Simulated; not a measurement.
# Bands of PtSe₂ along high-symmetry lines

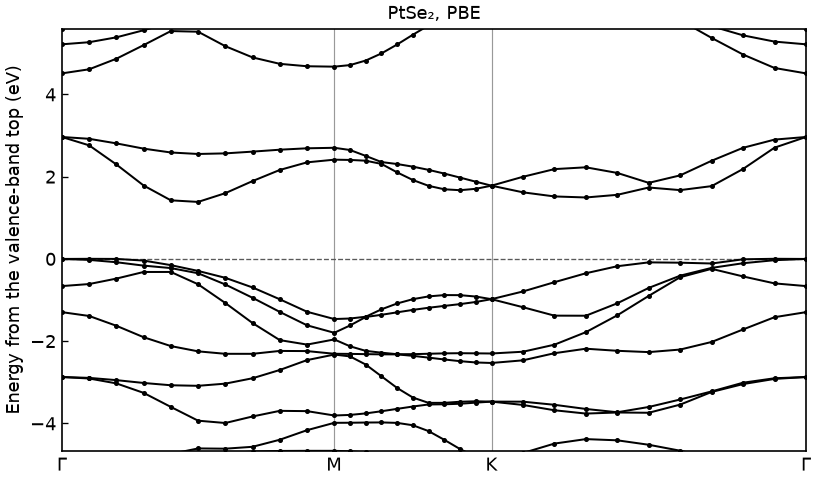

A single layer of PtSe₂ with a hexagonal cell, 2.6 Å from its lowest to its highest nuclei, a = 3.709 Å in the plane. These bands were taken from a PBE calculation by the program (a plane-wave cutoff of 420 eV and 6 × 6 × 1 k-points). Dots are the computed points. Zero is the top of the valence band.

Along this path the valence-band top lies between Γ and K (about 10 % of the way from Γ) and the conduction-band bottom between M and Γ (about 50 % of the way from M). That makes an indirect gap of 1.38 eV. Vertical transitions start at 1.58 eV, between Γ and M (about 40 % of the way from Γ). Another maximum, between Γ and M (about 10 % of the way from Γ), lies only 1 meV lower. PBE as a rule gives too small a gap, so the measured one is probably larger. Spin–orbit coupling is left out.

```
point  highest filled (eV)  lowest empty (eV)  difference (eV)
    Γ                 0.00               2.96             2.97
    M                −1.47               2.41             3.88
    K                −0.98               1.78             2.76
```

Run time: 3.3 s on 4 threads of Arm Neoverse V1, shared host (SCF and bands, PBE, PtSe2, 3 atoms, k-mesh 6×6×1, cutoff 420 eV).
